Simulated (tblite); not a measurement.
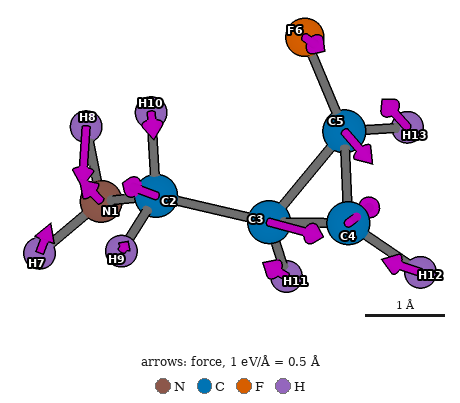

Starting geometry of C4H7FN (multiplicity 2) with the computed forces as purple arrows. A ball-and-stick model, seen at a tilt.

All numbers below come from GFN2-xTB geometry optimisation, gas phase in tblite 0.8.0. 

Is this structure relaxed? If not, where do the atoms go?

It isn't relaxed: the largest force vector, on C4, is 3.08 eV/Å. The final displacements have little in common with the starting forces (cosine between the two patterns 0.24). After 81 geometry steps the energy has fallen by 67.8 kJ/mol. The atom that moves furthest after the best rigid fit is H7 (0.84 Å). By element the largest moves are H 0.84 Å, F 0.45 Å, C 0.24 Å, N 0.09 Å. Near-neighbour distances that change, for instance: C3–C4 1.528 → 1.458 Å, C4–H12 1.112 → 1.065 Å, C5–H13 1.126 → 1.088 Å, N1–H8 1.049 → 1.015 Å. Among the angles between lasting bonds that change: C5–C4–H12 114.0° → 136.1°, C3–C4–H12 119.4° → 137.1°, F6–C5–H13 117.4° → 108.2°. Among other motions, torsion angles change about N1–C2 by about 45°, C2–C3 by about 30°.

Time and hardware: the GFN2-xTB geometry optimisation behind this (13 atoms in its input) took 0.33 s of wall time on one thread of Arm Neoverse V1, with a peak memory of 0.17 GiB. The host was shared with other jobs, which can slow a run.
